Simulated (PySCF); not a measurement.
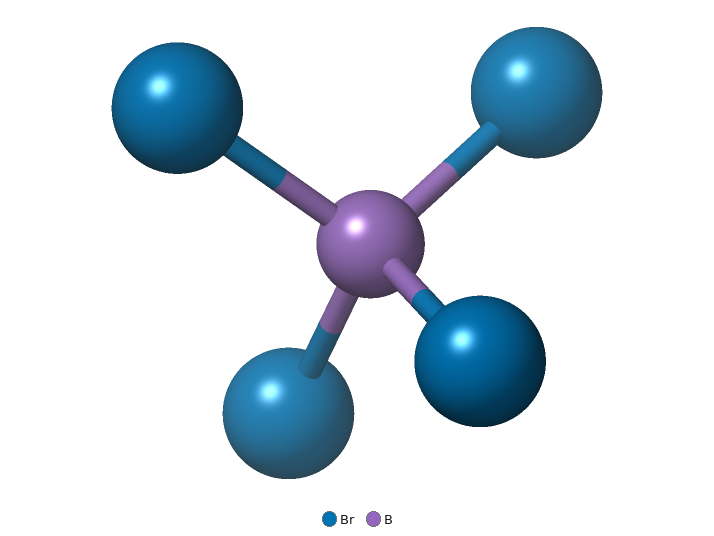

The species has charge −1 and is a spin singlet. Computed geometry: PBE0-D3(BJ)/def2-SVP optimisation. No frequency run is at hand to confirm it as a minimum. Program: PySCF 2.14.0.

Tabulate HOMO energy (eV) at these levels: B97-2/pcSseg-2; BHandHLYP/pcSseg-2; CAM-B3LYP/pcSseg-2; LC-wPBE/pcSseg-2; PBE0/6-31G; PBE0/6-31G*; PBE0/cc-pVDZ; PBE0/def2-SVP; PBE0/def2-TZVP; WP04/pcSseg-2; ωB97X-D/pcSseg-2.

| level | HOMO energy (eV) |
| --- | --- |
| B97-2/pcSseg-2 | −3.13 |
| BHandHLYP/pcSseg-2 | −4.48 |
| CAM-B3LYP/pcSseg-2 | −4.68 |
| LC-wPBE/pcSseg-2 | −6.08 |
| PBE0/6-31G | −3.35 |
| PBE0/6-31G* | −3.26 |
| PBE0/cc-pVDZ | −3.03 |
| PBE0/def2-SVP | −2.99 |
| PBE0/def2-TZVP | −3.34 |
| WP04/pcSseg-2 | −4.33 |
| ωB97X-D/pcSseg-2 | −5.21 |

Cost: 11 timed runs behind this (inputs of 5 atoms) took 24 s to 2.4 min of wall time each (median 94 s), on one thread of Arm Neoverse N1. The hosts were shared, so the times are rough.
